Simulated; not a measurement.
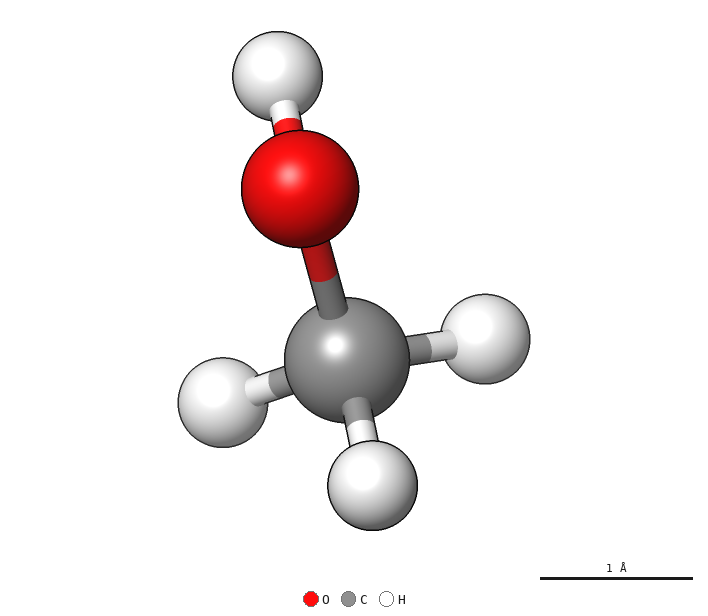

A ball-and-stick model of a molecule.

Describe the molecule.

Formula CH₄O. The point group is Cs. Coordination: 1 O bent; 1 C tetrahedral.

The parts below concern this one geometry. Atoms keep their numbers from picture to picture. The geometry was computed by an optimisation with PBE0-D4/def2-TZVP.

**Shape**

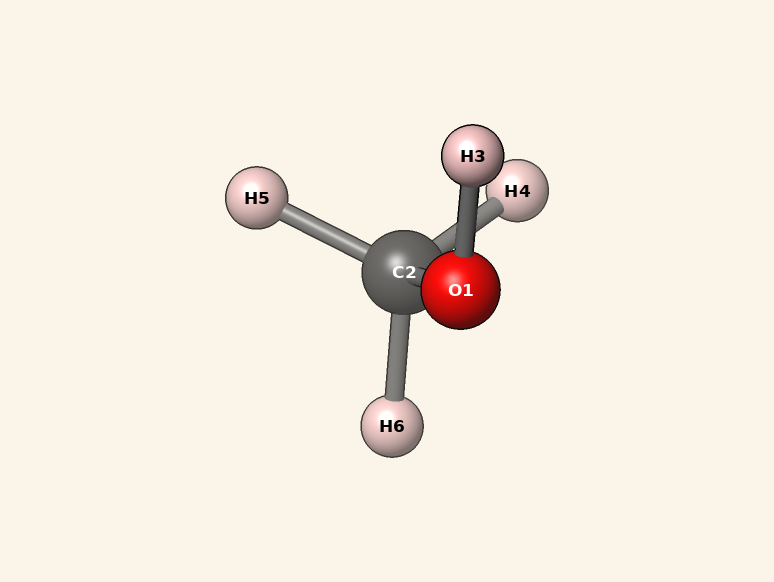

C2 lies behind O1. The molecule seen a little off the O1–C2 bond, O1 in front. Atoms fade into the background with distance from the viewer.

What is the torsion angle H3–O1–C2–H4? The sign is positive where the front bond must turn clockwise to cover the back bond.

Answer. 61°, synclinal (gauche).

**Electronic properties**

Method: RKS PBE0-D4/def2-TZVPP.

Give the HOMO energy (Kohn–Sham orbital) at this level.

Answer. −7.89 eV.

What is the LUMO energy (Kohn–Sham orbital)?

Answer. 1.10 eV.

**Charges**

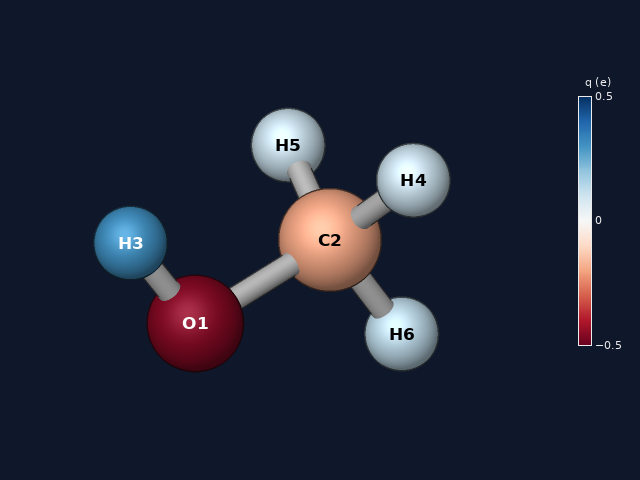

Atoms are coloured by their Mulliken charges. Level of theory: RKS PBE0-D4/def2-TZVP.

Give the Mulliken charges atom by atom.

```
atom  value (e)
  O1      −0.46
  C2      −0.19
  H3       0.31
  H4       0.11
  H5       0.11
  H6       0.13
```

**Dipole moment**

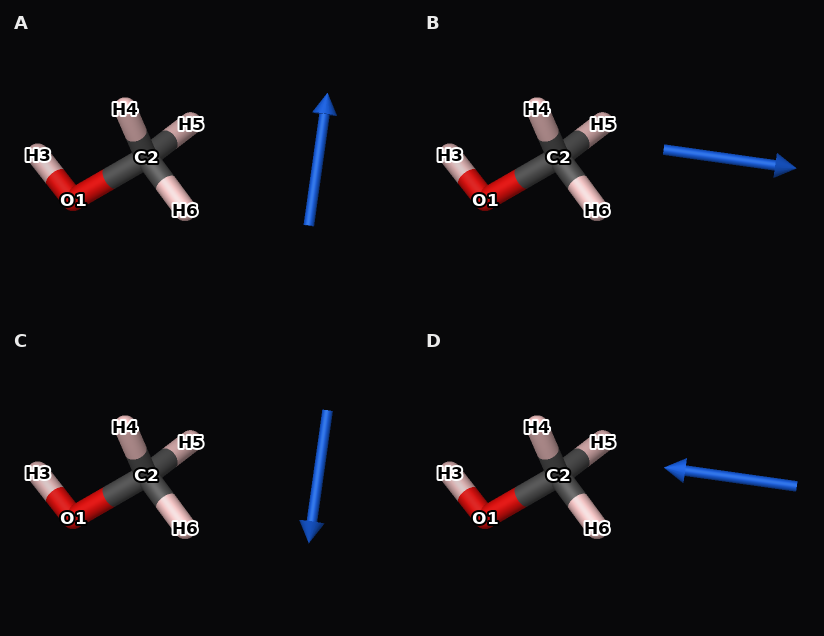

The same molecule four times, each with an arrow. Properties computed with RKS PBE0-D4/def2-TZVP.

Which arrow points along the dipole moment, from the negative to the positive end?

Answer. A. The dipole moment is 1.67 D; it points from the side of O1, H6 to the side of H4, H5 (the outermost atoms at the two ends).

Mulliken values depend strongly on the basis set and can even reverse the polarity of a bond.

Wall time of the runs with 6 atoms in the input: PBE0-D4/def2-TZVPP, 0.45 s; PBE0-D4/def2-TZVP relaxation, 2.4 s; PBE0-D4/def2-TZVP vibrational analysis, 10 s. They ran on 4 threads of Arm Neoverse V1. Launch command: `dft run in.yaml --threads 4 --pin off --events-out ev --progress --plain --max-ram 9574MiB`. The times give a sense of scale, and aren't a controlled comparison. The hosts were shared, so the times are rough. The program was a development build.
